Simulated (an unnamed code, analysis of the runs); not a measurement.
# Scatterers in a linear As chain, part 3 of 6

Which defect blocks the current most, and in which spin?

unnamed code; DFT LDA, plane waves, PAW; relaxation of a chain's period (the session's first sound run).

So far, absolute moment (μB): step 4 (relaxing the junction, 14 atoms, defect one As replaced by …) 4.19.

### Step 5. Transmission between the leads, 14 atoms, spin collinear, defect one As replaced by Nb

This step: DFT LDA, plane waves, PAW; transmission of a junction in a chain (unnamed code).

The cell is now read as a scatterer between two semi-infinite leads, named by two sites one period apart. The scattering states in its self-consistent potential are matched to the leads' states at each energy. One point across is taken, as for a wire in vacuum.

input.yaml

```yaml
crystal:
  lattice:
    - [7.5, 0.0, 0.0]
    - [0.0, 7.5, 0.0]
    - [0.0, 0.0, 32.7814378487]
  atoms:
    - { symbol: As, position: [0.5, 0.5, 0.0] }
    - { symbol: As, position: [0.5, 0.5, 0.069663635] }
    - { symbol: As, position: [0.5, 0.5, 0.139327271] }
    - { symbol: As, position: [0.5, 0.5, 0.208990906] }
    - { symbol: As, position: [0.5, 0.5, 0.2761611622] }
    - { symbol: As, position: [0.5, 0.5, 0.3590558945], spin: 0.08 }
    - { symbol: As, position: [0.5, 0.5, 0.4253469137] }
    - { symbol: Nb, position: [0.5, 0.5, 0.5], spin: 1.49 }
    - { symbol: As, position: [0.5, 0.5, 0.5746530863] }
    - { symbol: As, position: [0.5, 0.5, 0.6409441055], spin: 0.08 }
    - { symbol: As, position: [0.5, 0.5, 0.7238388378] }
    - { symbol: As, position: [0.5, 0.5, 0.791009094] }
    - { symbol: As, position: [0.5, 0.5, 0.860672729] }
    - { symbol: As, position: [0.5, 0.5, 0.930336365] }
magnetization:
  spin_polarized: true
kpoints:
  mp_grid: { grid: [1, 1, 4] }
scf:
  occupations: { method: fermi_dirac, width: 0.05 }
hamiltonian:
  xc: lda
output:
  transmission:
    e_range: [-2, 2]
    de: 0.035
    kmesh: [1, 1]
    reduced_basis: true
    leads: [[13, 0]]
  dos: { projected: true, e_range: [-4, 3] }
  write_potential: true
  write_density: true
  volumetric_format: npy
  elf: true
```

Started as:

```
$ dft run input.yaml --threads 4 --pin off --max-ram 8192MiB --backend cpu --events-out ev --progress --plain --runs-dir out
```

Numbers of over 12 decimals in the logs are rounded to 6 here.

Output:

```text
[...]
Crystal: 14 atoms, lattice volume = 1843.956 Å³
Basis set: ecut = 420 eV, 36125 PW (Γ)
Bands: 126, of which v1, the nominal top of the filled ones, is band 104 counted from 1 (103 counted from 0)
Symmetry: 16 space group operations
[...]
k-points: 3 of 4
[...]
Starting moments: Σ|m| = 1.65 μB on 3 of 14 sites
[...]
SCF iter   1: F=—  HF=-66478.355639 eV  |F-HF|=—  |Δ(HF+E_count)|=         —  Δρ=1.11e-2 (↑1.11e-2 ↓6.82e-3)  dr2=2.86e1  dr2_m=2.26e-1  M=0.395 μB ∫|m|=0.446 μB  β_m=0.30  ethr=3.10e-3  ⟨swp⟩=5.2  Hψ=2513  notcnv=0  defer=9
[...]
SCF iter  22: F=-66477.356837 eV  HF=-66477.356837 eV  |F-HF|=0.00e0  |Δ(HF+E_count)|=  1.46e-11  Δρ=4.47e-9 (↑4.47e-9 ↓4.22e-9)  dr2=6.20e-12  dr2_m=5.99e-14  M=2.772 μB ∫|m|=4.187 μB  ethr=1.00e-12  ⟨swp⟩=1.0  Hψ=1536  notcnv=0
SCF 1 converged in 22 iterations: F = -66477.356837 eV  dr2 = 6.20e-12
[...]
transmission: 82 of 492 steps passed
transmission: 123 of 492 steps passed
[...]
transmission: 492 of 492 steps passed
Symmetry: 8 space group operations
[...]
SCF iter   4: F=—  HF=-66477.356851 eV  |F-HF|=—  |Δ(HF+E_count)|=   5.01e-3  Δρ=2.43e-5 (↑2.43e-5 ↓1.73e-5)  dr2=3.06e-4  dr2_m=1.56e-6  M=2.772 μB ∫|m|=4.182 μB  ethr=4.81e-7  ⟨swp⟩=1.0  Hψ=1579  notcnv=0
an SCF along what the orbitals of the run's state read of its open shells (or to have them read: on a GPU, or by another smearing), with 8 of the crystal's symmetry operations given up, reached no lower state that the run goes on to. This is no proof of a minimum
WARN: The output density's exchange-correlation potential varies sharply where the density is thin. Do not read a vacuum level from v_tot or v_xc, or from such a field of the output density. On a cell that repeats whose density bears no net charge and no dipole along the vacuum's axis use v_es (v_loc + v_h of the components); under efield.dipole_correction with no amplitude use v_es + v_field, which holds any externa [...]
SCF converged after 22 iterations
an eigenvalue changed by more than its tolerance at an iteration that met the thresholds in force, so the SCF went on 6 times, its first undamped step at iteration 16: the last check found none over its tolerance
Magnetization: 2.7720 μB (105.3860 up, 102.6140 down)
Absolute magnetization: 4.1798 μB (∫|ρ↑−ρ↓|, with the PAW one-centre terms)
[...]
Per-site moments (μB) at R_I (Å): [(0.022304, 0.942016), (-0.038194, 0.942016), (0.0010038, 0.942016), (-0.00345462, 0.908299), (-0.034118, 0.908299), (0.066197, 0.896410), (-0.038711, 0.896410), (1.444214, 1.009485), (-0.038711, 0.896410), (0.066197, 0.896410), (-0.034118, 0.908299), (-0.00345462, 0.908299), (0.0010038, 0.942016), (-0.038194, 0.942016)]
Free energy (F): -66477.356837 eV
[...]
Internal energy: -66477.240758 eV  (E = F + TS)
E sigma→0 (E₀):  -66477.298798 eV
Entropy (-TS):   -0.116080 eV (-8.291 meV/atom)
Fermi energy:    -2.665165 eV
[...]
--- Band table (eV; the first three rows and the last of 6) ---
  k-point 0 ↑: bands = [... 100 lower, -3.2549, -3.1925, -3.1925, -2.9931, -2.7629, -2.6413, -2.3233, -2.3233, ... 18 higher]
  k-point 1 ↑: bands = [... 100 lower, -3.3814, -3.0393, -3.0393, -2.9818, -2.7629, -2.6413, -2.4769, -2.4769, ... 18 higher]
  k-point 2 ↑: bands = [... 100 lower, -3.4487, -2.9762, -2.9252, -2.9252, -2.7629, -2.6413, -2.6015, -2.6015, ... 18 higher]
  k-point 2 ↓: bands = [... 100 lower, -3.3389, -2.6286, -2.6286, -2.5595, -2.5595, -1.7480, -1.7014, -1.7014, ... 18 higher]
--- Transmission ---
  basis      : 497 plane waves across, 41 finite elements along
  points     : 1, standing for a mesh of 1 x 1
[...]
crystal 0  : As1, at the sites [13, 0], period 2.2837 Å, over 15.99 Å; its Hamiltonian steps by up to 156.7 meV: too much for a lead, lay more layers or, if its atoms are ordered, name the step of that order
[...]
filled         : 23.1 meV over the level at which it is neutral
    channels       : 3.000000e0 up, 3.000000e0 down
[...]
junction   : crystal 0 to crystal 0, 0.44 to 30.94 Å
    transmission   : 7.606650e-1 up, 1.548458e0 down
    error estimate : 1.321814e-4 up, 1.993087e-4 down from the reduction of the transverse basis, at the most 2.054867e-3 at 1.080000 eV
    conductance    : 1.6051e14 S/m² at 300 K (1.6074e14 on every other energy)
    error estimate : 0.1 % from the energy spacing and 0.0 % from band edges of the leads and from resonances (wavevectors taken as independent; lower de), 0.0 % from the reduction of the transverse basis, 68.5 % from the steps of its leads' Hamiltonians or their offsets (lay more layers), 5.0 % from the distance to neutral
    resistance     : 3.3800e-3 Ω µm² beyond half of each lead's own
```

Elapsed: 1.8 min, on 4 threads of AMD EPYC 9B45 (Zen 5), shared host; peak memory 5.2 GiB; 6.7 min of CPU time.

Numbers from this step:

```yaml
energy_at_zero_smearing: -66477.2988 eV
total_moment: 2.772 μB
absolute_moment: 4.180 μB
transmission_at_the_energy_nearest_the_fermi_level_spin_up: 0.7607
transmission_at_the_energy_nearest_the_fermi_level_spin_down: 1.548
channels_at_the_energy_nearest_the_fermi_level_spin_up: 3
channels_at_the_energy_nearest_the_fermi_level_spin_down: 3
step_of_the_lead_s_hamiltonian: 156.7 meV
conductance_of_the_junction: 1.165 G₀
```

Transmission against energy, zero at the Fermi level:

```
energy (eV)  spin up  spin down
     -2.000     1.24       2.29
     -1.895     2.38       1.97
     -1.825     1.70       2.42
     -1.790     1.18       2.23
     -1.615    0.463      0.495
     -1.405    0.316      0.280
     -1.195    0.266      0.208
     -0.985    0.286      0.169
     -0.810    0.451      0.155
     -0.600     1.56      0.173
     -0.495     2.13      0.211
     -0.390     1.67      0.288
     -0.320     2.02      0.376
     -0.215    0.911      0.601
     -0.005    0.761       1.55
      0.205    0.885       2.03
      0.415     1.35       1.65
      0.590     1.96       1.65
      0.660     2.07       1.76
      0.800     1.74       2.04
      1.010    0.996       1.61
      1.080    0.848       2.15
      1.185    0.700      0.828
      1.395    0.568      0.499
      1.605    0.560      0.394
      1.815    0.645      0.372
```

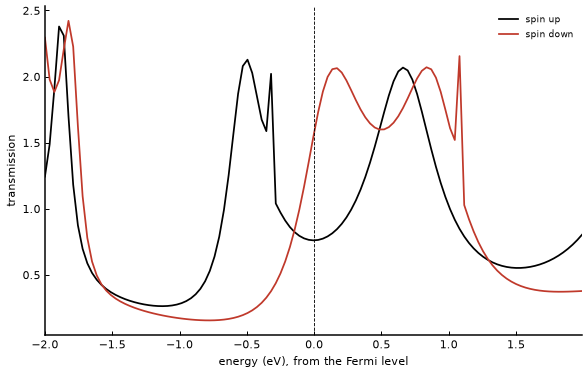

Transmission, plotted against energy.

Table of open channels of the lead by energy, zero at the Fermi level:

```
energy (eV)  spin up  spin down
     -2.000        3          3
     -1.790        3          3
     -1.615        3          3
     -1.405        3          3
     -1.195        3          3
     -0.985        3          3
     -0.810        3          3
     -0.600        3          3
     -0.390        3          3
     -0.215        3          3
     -0.005        3          3
      0.205        3          3
      0.415        3          3
      0.590        3          3
      0.800        3          3
      1.010        3          3
      1.185        3          3
      1.395        3          3
      1.605        3          3
      1.815        3          3
```

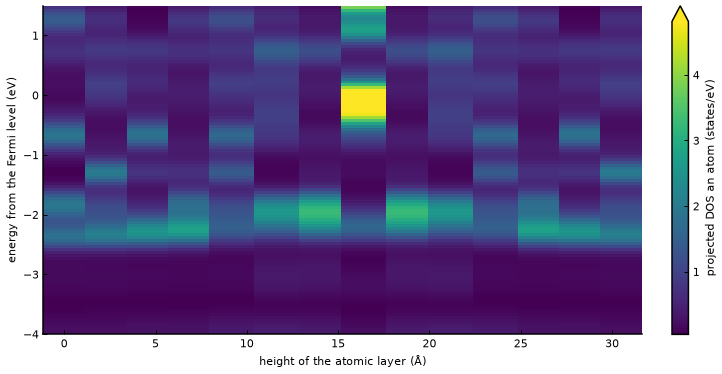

Projected DOS an atom over height of the atomic layer and energy from the Fermi level. Layers: As As As As As As As Nb As As As As As As (hydrogen named only where alone); broadened by a Gaussian of 0.15 eV, since few k-points sample the long cell.

Site moment by atom:

```
atom  site moment (μB)
 As1              0.02
 As2             -0.04
 As3              0.00
 As4              0.00
 As5             -0.03
 As6              0.07
 As7             -0.04
 Nb8              1.44
 As9             -0.04
As10              0.07
As11             -0.03
As12              0.00
As13              0.00
As14             -0.04
```

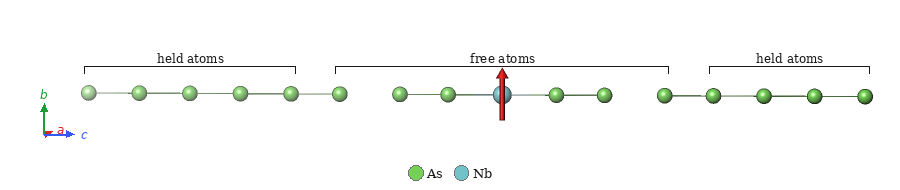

Site moment as arrows, the longest 1.44 μB. Up and down stand for the sign. Arrows give size and sign along the axis of quantisation, drawn up and down the page. Some periodic images of atoms are drawn too.

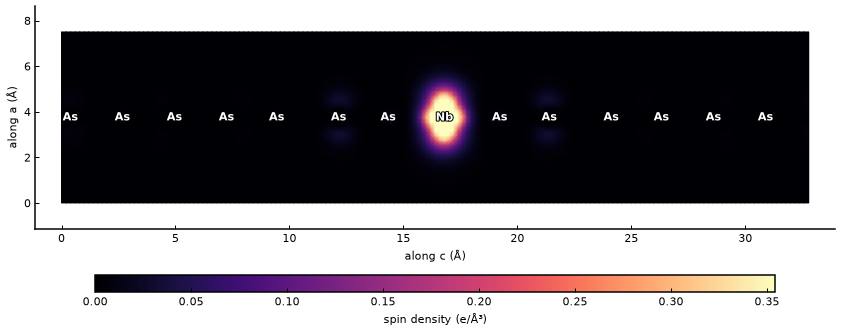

Spin density in the ca plane at fractional y = 0.500, with atoms of As and Nb within 0.2 Å of it.

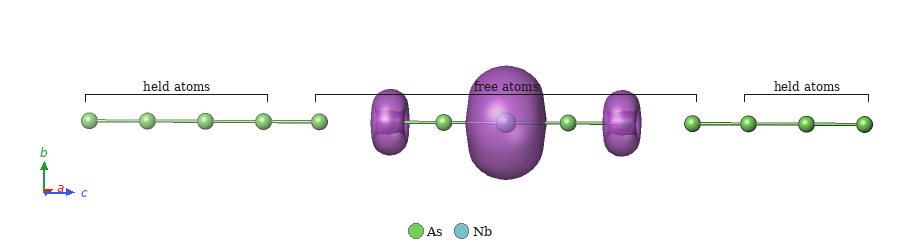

Surface of spin density = 0.013 e/Å³, which holds about 70 % of the integral of its size.

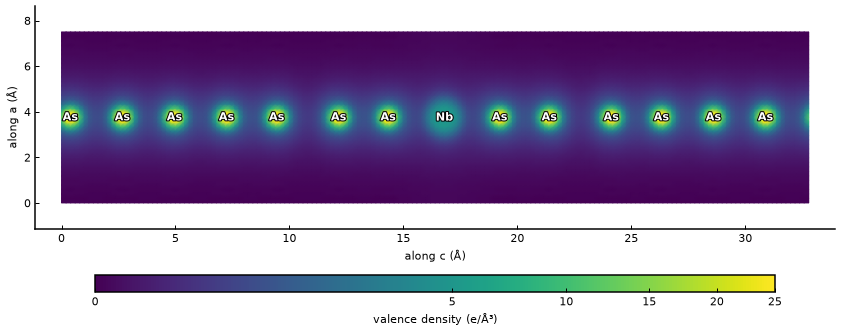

Valence density in the ca plane at fractional y = 0.500, with atoms of As and Nb within 0.2 Å of it. It is the smooth field of the valence electrons, not physical close to the nuclei. The colour scale is stretched toward low values.

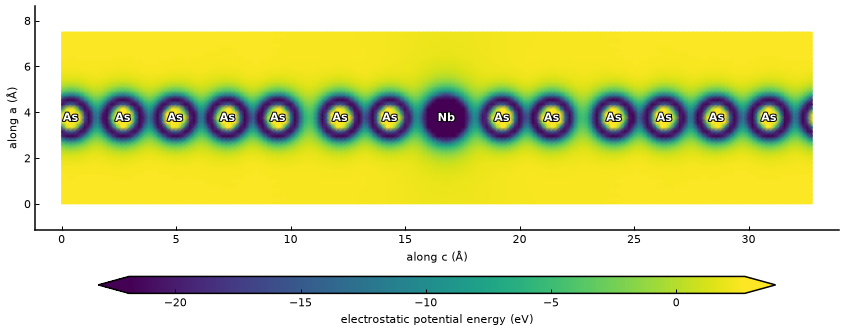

Electrostatic potential energy in the ca plane at fractional y = 0.500, with atoms of As and Nb within 0.2 Å of it. With pseudopotentials it is smooth inside the atoms' cores, unlike the true potential.

By hand: the program gives 1.6051 × 10^14 S/m² over the cell's cross-section of 56.25 Å² = 5.625 × 10^-19 m², so one cell conducts 9.029 × 10^-5 S. Divided by G0 = 2e²/h = 7.748 × 10^-5 S this is 1.17 G0, a resistance of 11.1 kΩ.

The conductance is 1.17 G₀, with 3 spin-up and 3 spin-down channels open in the lead. The lead's Hamiltonian steps by 156.7 meV, which the program calls too much for a lead. The largest term of the program's error estimate is 68 %.

### Step 6. Conductance and thermopower from T(E), 14 atoms

This step: Landauer integrals over the computed T(E), interpolated linearly between its energies (analysis of the runs above).

Conductance and thermopower are moments of T(E) over the thermal window; sliding the window along E stands for a gate that leaves T(E) rigid.

Numbers from this step:

| Quantity | Value |
| --- | --- |
| conductance at 300 K, interpolated from T(E) | 1.165 G₀ |
| thermopower at 300 K | -15.27 μV/K |
| Lorenz number over L0 | 0.9815 |
| spin polarisation of the transmission | -34.83 % |

T(E) held rigid; rough near sharp steps of T(E). The conductance at 300 K by shift of the leads' level:

```
shift of the leads' level (eV)  conductance at 300 K (G₀)
                         -1.50                      0.356
                         -1.25                      0.250
                         -1.00                      0.228
                         -0.75                      0.399
                         -0.50                       1.11
                         -0.25                      0.799
                          0.00                       1.16
                          0.25                       1.45
                          0.50                       1.63
                          0.75                       1.92
                          1.00                       1.37
                          1.25                      0.673
                          1.50                      0.494
```

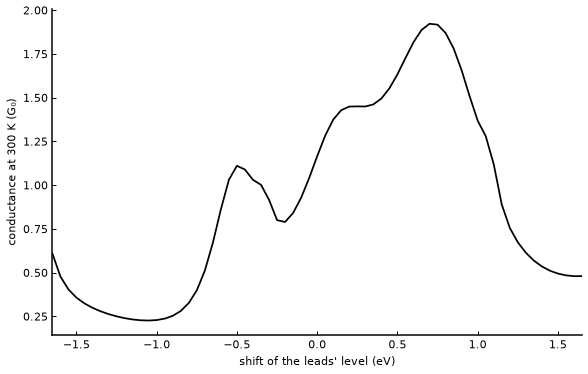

Conductance at 300 K, plotted against shift of the leads' level.

T(E) held rigid; rough near sharp steps of T(E). Table of thermopower at 300 K by shift of the leads' level:

```
shift of the leads' level (eV)  thermopower at 300 K (μV/K)
                         -1.50                         16.5
                         -1.25                         6.82
                         -1.00                        -3.52
                         -0.75                        -33.9
                         -0.50                        -3.75
                         -0.25                         10.8
                          0.00                        -15.3
                          0.25                      -0.0150
                          0.50                        -7.76
                          0.75                         2.01
                          1.00                         12.6
                          1.25                         15.6
                          1.50                         3.96
```

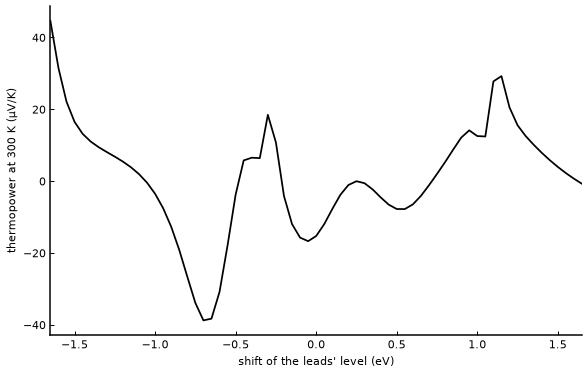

Thermopower at 300 K against shift of the leads' level.

The two levels move by half the bias each and T(E) is held rigid. Current from the zero-bias T(E) against bias:

```
bias (V)  current from the zero-bias T(E) (μA)
   0.000                                     0
   0.100                                  9.02
   0.200                                  18.0
   0.300                                  26.8
   0.400                                  35.6
   0.500                                  44.2
   0.600                                  53.1
   0.700                                  62.5
   0.800                                  72.2
   0.900                                  82.2
   1.000                                  92.6
   1.100                                   103
   1.200                                   114
   1.300                                   124
   1.400                                   134
   1.500                                   143
   1.600                                   152
   1.700                                   160
   1.800                                   168
   1.900                                   175
   2.000                                   181
```

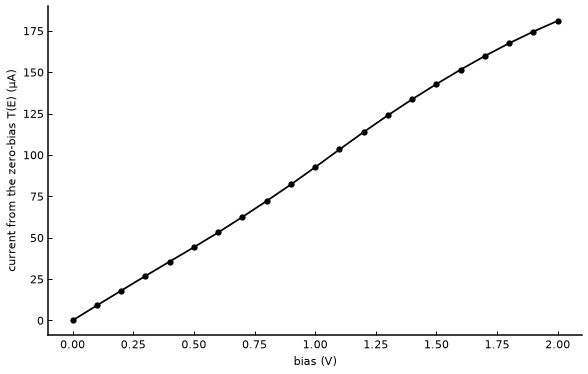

Current from the zero-bias T(E) against bias.

By hand, Mott's formula: S = −(π²k²T/3e) d ln T/dE, and π²k²T/3e = 7.33 μV/K × eV at 300 K. The computed T is 1.94 at -0.075 eV and 2.66 at +0.065 eV (both spins added), so d ln T/dE ≈ 2.25 per eV and S ≈ -16.5 μV/K, against -15.3 from the integrals.

The thermopower is -15.3 μV/K. The Lorenz ratio is 0.98, where the Wiedemann-Franz law gives 1. Moving the level by up to 0.1 eV either way gives -17 to -7.8 μV/K.

(Part 3 of 6 ends here.)

[Logs are printed without paths, hosts, clocks, repeated set-up lines and the standing remarks that a program may print on its own settings, such as how far it seeks lower states.]

[Hosts, paths, dates, database ids (printed as entryN), source tags and the programs' standing remarks are cut or masked in the printed files.]
